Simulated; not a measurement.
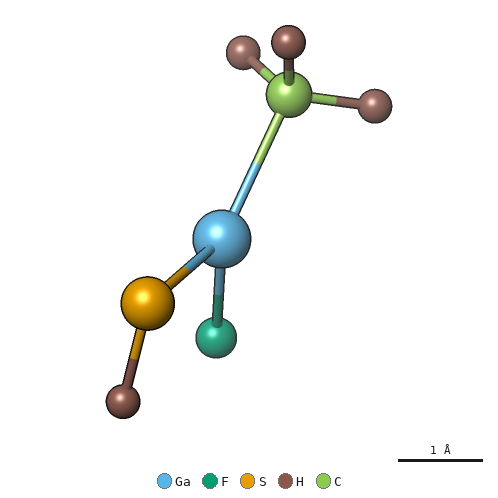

(Drawn from a calculation with the program.)

Rendered structure (ball-and-stick style). Every bond is drawn as one stick, whatever its order.

Identify the structure.

The molecule is CH₄FGaS. Coordination: 1 Ga trigonal planar; 1 S bent; 1 C tetrahedral.

Time and hardware: the PBE0-D4/def2-TZVP run behind this (8 atoms in its input) took 36 s of wall time on 4 threads (processor not recorded). The program was a development build.
